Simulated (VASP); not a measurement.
# Workfunction calculation of MgS (part 1 of 2)

MgS (slab, 8 atoms in the cell), computed with Kohn-Sham DFT of a periodic cell, r2SCAN, VASP PAW PBE potentials, recommended, no spin polarisation (VASP 6.6.1).

The run did not end well.

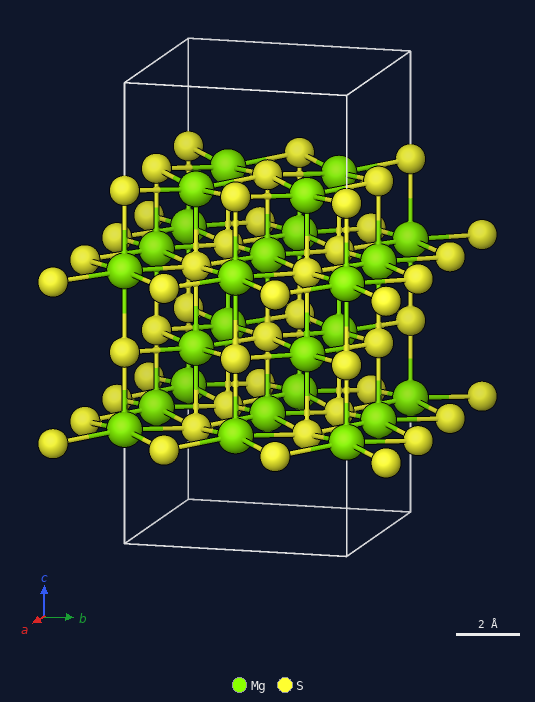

**Figure 1.** The structure as given in the input (ball-and-stick view of the 2 × 2 repeat of the cell, with the vacuum cut short, seen slightly off an axis; bonded neighbours outside the cell are drawn too). An atom can appear more than once, as a periodic image. Near neighbours in the periodic cell (some may lie outside the picture): Mg has 5 S at 2.50 to 2.61 Å; Mg has 6 S at 2.60 to 2.64 Å; S has 5 Mg at 2.61 Å; S has 6 Mg at 2.50 to 2.64 Å.

## INCAR
```
SYSTEM = MgS
  ALGO = Normal
  DIPOL = 0.5 0.5 0.500
  EDIFF = 1E-6
  ENCUT = 520
  IDIPOL = 3
  ISIF = 2
  ISMEAR = 0
  KPAR = 2
  LASPH = .TRUE.
  LCHARG = .TRUE.
  LDIPOL = .TRUE.
  LMIXTAU = .TRUE.
  LREAL = .FALSE.
  LVACPOTAV = .TRUE.
  LVHAR = .TRUE.
  LWAVE = .FALSE.
  METAGGA = R2SCAN
  NELM = 60
  PREC = Accurate
  SIGMA = 0.03
```

## KPOINTS
```
k-points
0
G
  7 7 1
  0 0 0
```

## POSCAR
```
MgS                                     
1.0
    3.6733207400      0.0000000000      0.0000000000
    0.0000000000      3.6733207400      0.0000000000
    0.0000000000      0.0000000000     21.7922900000
  Mg              S             
     4     4
Direct
     0.0000000000000000    0.0000000000000000    0.3269412812421707
     0.5000000000000000    0.5000000000000000    0.4370884561739363
     1.0000000000000000    0.0000000000000000    0.5629115438260638
     0.5000000000000000    0.5000000000000000    0.6730587187578293
     0.5000000000000000    0.5000000000000000    0.3174514997388527
     0.0000000000000000    0.0000000000000000    0.4418241607968277
     0.5000000000000000    0.5000000000000000    0.5581758392031722
     1.0000000000000000    0.0000000000000000    0.6825485002611473
```

Launched with:
```bash
cat potpaw_PBE.64/Mg/POTCAR potpaw_PBE.64/S/POTCAR > POTCAR
mpirun -np 2 vasp_std > vasp.out
```

## OSZICAR
```
N       E                     dE             d eps       ncg     rms          rms(c)
DAV:   1     0.179221851916E+03    0.17922E+03   -0.11343E+04   420   0.117E+03
DAV:   2    -0.362302698478E+02   -0.21545E+03   -0.20891E+03   636   0.203E+02
DAV:   3    -0.670946249638E+02   -0.30864E+02   -0.30707E+02   521   0.843E+01
DAV:   4    -0.681394256729E+02   -0.10448E+01   -0.10430E+01   520   0.190E+01
DAV:   5    -0.681783118749E+02   -0.38886E-01   -0.38882E-01   564   0.369E+00    0.945E+00
DAV:   6    -0.648638317570E+02    0.33145E+01   -0.58753E+00   480   0.128E+01    0.938E+00
DAV:   7    -0.644653844691E+02    0.39845E+00   -0.19003E-01   526   0.304E+00    0.694E+00
DAV:   8    -0.657610503298E+02   -0.12957E+01   -0.74285E-01   500   0.473E+00    0.169E+00
DAV:   9    -0.639253123866E+02    0.18357E+01   -0.19965E-01   475   0.305E+00    0.463E-01
DAV:  10    -0.641941067440E+02   -0.26879E+00   -0.94610E-03   500   0.950E-01    0.396E-01
DAV:  11    -0.637006052266E+02    0.49350E+00   -0.89976E-03   485   0.810E-01    0.271E-01
DAV:  12    -0.622664295677E+02    0.14342E+01   -0.10067E-01   475   0.281E+00    0.245E-01
DAV:  13    -0.620755332565E+02    0.19090E+00   -0.34691E-03   518   0.444E-01    0.184E-01
DAV:  14    -0.617752898790E+02    0.30024E+00   -0.67554E-03   480   0.769E-01    0.181E-01
DAV:  15    -0.613425732137E+02    0.43272E+00   -0.11534E-02   470   0.986E-01    0.125E-01
DAV:  16    -0.609418549781E+02    0.40072E+00   -0.16900E-02   480   0.118E+00    0.740E-02
DAV:  17    -0.608264435263E+02    0.11541E+00   -0.24872E-02   495   0.152E+00    0.118E-01
DAV:  18    -0.608266659995E+02   -0.22247E-03   -0.32663E-04   538   0.118E-01    0.123E-01
DAV:  19    -0.607796712307E+02    0.46995E-01   -0.10046E-03   485   0.331E-01    0.120E-01
DAV:  20    -0.607923453531E+02   -0.12674E-01   -0.19582E-03   465   0.461E-01    0.118E-01
DAV:  21    -0.608272404738E+02   -0.34895E-01   -0.15792E-02   475   0.117E+00    0.188E-01
DAV:  22    -0.609191894120E+02   -0.91949E-01   -0.11838E-02   495   0.102E+00    0.314E-01
DAV:  23    -0.609241337548E+02   -0.49443E-02   -0.41167E-04   500   0.223E-01    0.294E-01
DAV:  24    -0.610415642580E+02   -0.11743E+00   -0.16328E-02   470   0.108E+00    0.367E-01
DAV:  25    -0.610888595069E+02   -0.47295E-01   -0.10197E-02   445   0.823E-01    0.308E-01
DAV:  26    -0.610689230428E+02    0.19936E-01   -0.28617E-03   515   0.465E-01    0.264E-01
DAV:  27    -0.610767318476E+02   -0.78088E-02   -0.37993E-04   480   0.159E-01    0.233E-01
DAV:  28    -0.610847176518E+02   -0.79858E-02   -0.35943E-04   505   0.160E-01    0.224E-01
DAV:  29    -0.611823915178E+02   -0.97674E-01   -0.36196E-02   430   0.154E+00    0.192E-01
DAV:  30    -0.611996618295E+02   -0.17270E-01   -0.11513E-02   455   0.951E-01    0.161E-01
DAV:  31    -0.612003949414E+02   -0.73311E-03   -0.29483E-04   542   0.116E-01    0.170E-01
DAV:  32    -0.612009931627E+02   -0.59822E-03   -0.23098E-04   480   0.132E-01    0.158E-01
DAV:  33    -0.612023334282E+02   -0.13403E-02   -0.16280E-03   430   0.435E-01    0.147E-01
DAV:  34    -0.612037052879E+02   -0.13719E-02   -0.54964E-03   420   0.716E-01    0.340E-01
DAV:  35    -0.611986486874E+02    0.50566E-02   -0.82760E-04   480   0.289E-01    0.248E-01
DAV:  36    -0.611986459070E+02    0.27803E-05   -0.49124E-05   445   0.681E-02    0.235E-01
DAV:  37    -0.611979691945E+02    0.67671E-03   -0.19419E-05   495   0.375E-02    0.220E-01
DAV:  38    -0.612036556953E+02   -0.56865E-02   -0.80580E-03   420   0.784E-01    0.341E-01
DAV:  39    -0.612114996422E+02   -0.78439E-02   -0.76100E-03   420   0.692E-01    0.383E-01
DAV:  40    -0.612115439025E+02   -0.44260E-04   -0.15876E-04   537   0.999E-02    0.404E-01
DAV:  41    -0.612119441078E+02   -0.40021E-03   -0.32392E-05   465   0.541E-02    0.405E-01
DAV:  42    -0.612071389484E+02    0.48052E-02   -0.28319E-03   460   0.386E-01    0.280E-01
DAV:  43    -0.612052051356E+02    0.19338E-02   -0.40033E-04   515   0.150E-01    0.233E-01
DAV:  44    -0.612055060885E+02   -0.30095E-03   -0.24401E-05   490   0.341E-02    0.233E-01
DAV:  45    -0.612007497505E+02    0.47563E-02   -0.62332E-04   460   0.212E-01    0.221E-01
DAV:  46    -0.612035066962E+02   -0.27569E-02   -0.35191E-04   475   0.147E-01    0.133E-01
DAV:  47    -0.612052506031E+02   -0.17439E-02   -0.12957E-04   460   0.116E-01    0.681E-02
DAV:  48    -0.612057839906E+02   -0.53339E-03   -0.48136E-05   510   0.682E-02    0.345E-02
DAV:  49    -0.612078359652E+02   -0.20520E-02   -0.15027E-04   475   0.114E-01    0.253E-02
DAV:  50    -0.612081333914E+02   -0.29743E-03   -0.26695E-05   500   0.484E-02    0.181E-02
DAV:  51    -0.612102062387E+02   -0.20728E-02   -0.16477E-04   435   0.117E-01    0.162E-02
DAV:  52    -0.612110148330E+02   -0.80859E-03   -0.32968E-05   505   0.507E-02    0.143E-02
DAV:  53    -0.612119140205E+02   -0.89919E-03   -0.53388E-05   470   0.634E-02    0.140E-02
DAV:  54    -0.612126415989E+02   -0.72758E-03   -0.72853E-05   495   0.773E-02    0.107E-02
DAV:  55    -0.612130002599E+02   -0.35866E-03   -0.30476E-05   475   0.422E-02    0.143E-02
DAV:  56    -0.612132757497E+02   -0.27549E-03   -0.38274E-05   460   0.491E-02    0.187E-02
DAV:  57    -0.612133170636E+02   -0.41314E-04   -0.23777E-06   432   0.119E-02    0.196E-02
DAV:  58    -0.612133852089E+02   -0.68145E-04   -0.10449E-05   455   0.248E-02    0.208E-02
DAV:  59    -0.612133732441E+02    0.11965E-04   -0.38711E-05   440   0.523E-02    0.147E-02
DAV:  60    -0.612133515293E+02    0.21715E-04   -0.90934E-06   430   0.318E-02
   1 F= -.61213352E+02 E0= -.61213352E+02  d E =-.187397E-12
```

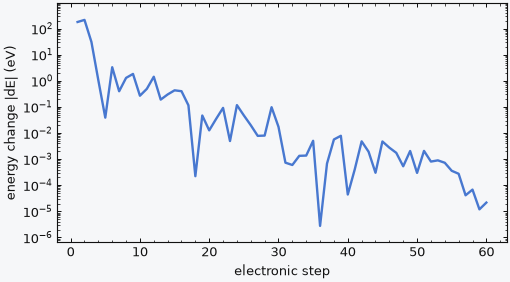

**Figure 2.** Convergence of the self-consistent field: energy change |dE| against the electronic step. It takes 60 electronic steps. The density is held fixed in the first few steps, and dE rises again when its update begins.

## Parts of OUTCAR
```
SYSTEM = MgS
   EDIFF = 1E-6
   ENCUT = 520
   ISIF = 2
   ISMEAR = 0
   LASPH = .TRUE.
   LREAL = .FALSE.
   METAGGA = R2SCAN
   NELM = 60
   PREC = Accurate

 ion  position               nearest neighbor table
   1  0.000  0.000  0.327-   6 2.50   5 2.61   5 2.61   5 2.61   5 2.61   2 3.54   2 3.54   2 3.54
                             2 3.54
   2  0.500  0.500  0.437-   6 2.60   6 2.60   6 2.60   6 2.60   5 2.61   7 2.64   1 3.54   1 3.54
                             1 3.54   1 3.54
   3  0.000  0.000  0.563-   7 2.60   7 2.60   7 2.60   7 2.60   8 2.61   6 2.64   4 3.54   4 3.54
                             4 3.54   4 3.54
   4  0.500  0.500  0.673-   7 2.50   8 2.61   8 2.61   8 2.61   8 2.61   3 3.54   3 3.54   3 3.54
                             3 3.54
   5  0.500  0.500  0.317-   1 2.61   1 2.61   1 2.61   1 2.61   2 2.61
   6  0.000  0.000  0.442-   1 2.50   2 2.60   2 2.60   2 2.60   2 2.60   3 2.64
   7  0.500  0.500  0.558-   4 2.50   3 2.60   3 2.60   3 2.60   3 2.60   2 2.64
   8  0.000  0.000  0.683-   4 2.61   4 2.61   4 2.61   4 2.61   3 2.61

  LATTYP: Found a simple tetragonal cell.
 ALAT       =     3.6733207400
 C/A-ratio  =     5.9325856745

  Lattice vectors:

 A1 = (   3.6733207400,   0.0000000000,   0.0000000000)
 A2 = (   0.0000000000,   3.6733207400,   0.0000000000)
 A3 = (   0.0000000000,   0.0000000000,  21.7922900000)

Analysis of symmetry for initial positions (statically):
=====================================================================
 Subroutine PRICEL returns:
 Original cell was already a primitive cell.

 Routine SETGRP: Setting up the symmetry group for a
 simple tetragonal supercell.

 Subroutine GETGRP returns: Found 16 space group operations
 (whereof  8 operations were pure point group operations)
 out of a pool of 16 trial point group operations.

The static configuration has the point symmetry C_4v.
 The point group associated with its full space group is D_4h.

Analysis of symmetry for dynamics (positions and initial velocities):
=====================================================================
 Subroutine PRICEL returns:
 Original cell was already a primitive cell.

 Routine SETGRP: Setting up the symmetry group for a
 simple tetragonal supercell.

 Subroutine GETGRP returns: Found 16 space group operations
 (whereof  8 operations were pure point group operations)
 out of a pool of 16 trial point group operations.

The dynamic configuration has the point symmetry C_4v.
 The point group associated with its full space group is D_4h.

 Subroutine INISYM returns: Found 16 space group operations
 (whereof  8 operations are pure point group operations),
 and found     1 'primitive' translations

----------------------------------------------------------------------------------------

                                     Primitive cell

  volume of cell :     294.0496

  direct lattice vectors                    reciprocal lattice vectors
     3.673320740  0.000000000  0.000000000     0.272233238  0.000000000  0.000000000
     0.000000000  3.673320740  0.000000000     0.000000000  0.272233238  0.000000000
     0.000000000  0.000000000 21.792290000     0.000000000  0.000000000  0.045887789

  length of vectors
     3.673320740  3.673320740 21.792290000     0.272233238  0.272233238  0.045887789

  position of ions in fractional coordinates (direct lattice)
     0.000000000  0.000000000  0.326941281
     0.500000000  0.500000000  0.437088456
     0.000000000  0.000000000  0.562911544
     0.500000000  0.500000000  0.673058719
     0.500000000  0.500000000  0.317451500
     0.000000000  0.000000000  0.441824161
     0.500000000  0.500000000  0.558175839
     0.000000000  0.000000000  0.682548500

  ion indices of the primitive-cell ions
   primitive index   ion index
                 1           1
                 2           2
                 3           3
                 4           4
                 5           5
                 6           6
                 7           7
                 8           8

----------------------------------------------------------------------------------------

 KPOINTS: k-points

Automatic generation of k-mesh.
 Grid dimensions read from file:
 generate k-points for:    7    7    1

 Generating k-lattice:

  Cartesian coordinates                     Fractional coordinates (reciprocal lattice)
     0.038890463  0.000000000  0.000000000     0.142857143  0.000000000  0.000000000
     0.000000000  0.038890463  0.000000000     0.000000000  0.142857143  0.000000000
     0.000000000  0.000000000  0.045887789     0.000000000  0.000000000  1.000000000

  Length of vectors
     0.038890463  0.038890463  0.045887789

  Shift w.r.t. Gamma in fractional coordinates (k-lattice)
     0.000000000  0.000000000  0.000000000

 Subroutine IBZKPT returns following result:
 ===========================================

 Found     10 irreducible k-points:

 Following reciprocal coordinates:
            Coordinates               Weight
  0.000000  0.000000  0.000000      1.000000
  0.142857  0.000000  0.000000      4.000000
  0.285714  0.000000  0.000000      4.000000
  0.428571  0.000000  0.000000      4.000000
  0.142857  0.142857  0.000000      4.000000
  0.285714  0.142857  0.000000      8.000000
  0.428571  0.142857  0.000000      8.000000
  0.285714  0.285714  0.000000      4.000000
  0.428571  0.285714  0.000000      8.000000
  0.428571  0.428571  0.000000      4.000000
```

Time and hardware: the VASP run behind this lasted 8.5 min of wall time on 2 MPI ranks of Intel Xeon Platinum 8488C (Sapphire Rapids). The host was shared with other jobs, which can slow a run.
